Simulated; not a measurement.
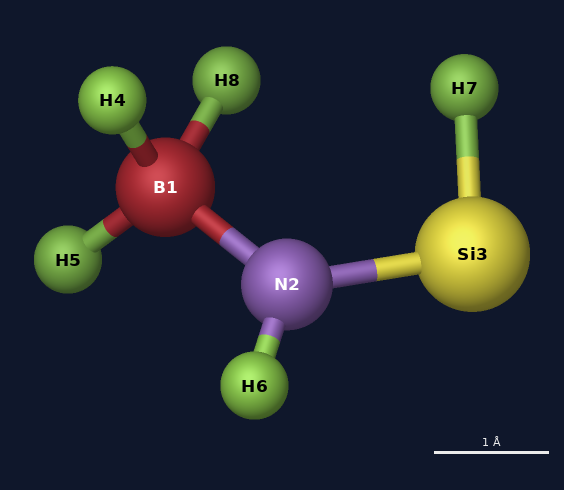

Atoms carry their numbers in the input. Charge 0, doublet. The computed structure is the end point of a PBE-D4/def2-SVP optimisation. No frequency run is at hand to confirm it as a minimum.

How are the neighbours of atom 3 arranged?

Answer. Si3 has 2 neighbours (N2 at 1.71, H7 at 1.54 Å); the arrangement is bent.

Run time: the run behind this (8 atoms in its input) needed 31 s on 2 threads of Arm Neoverse V1. The host was shared, and the program was a development build.
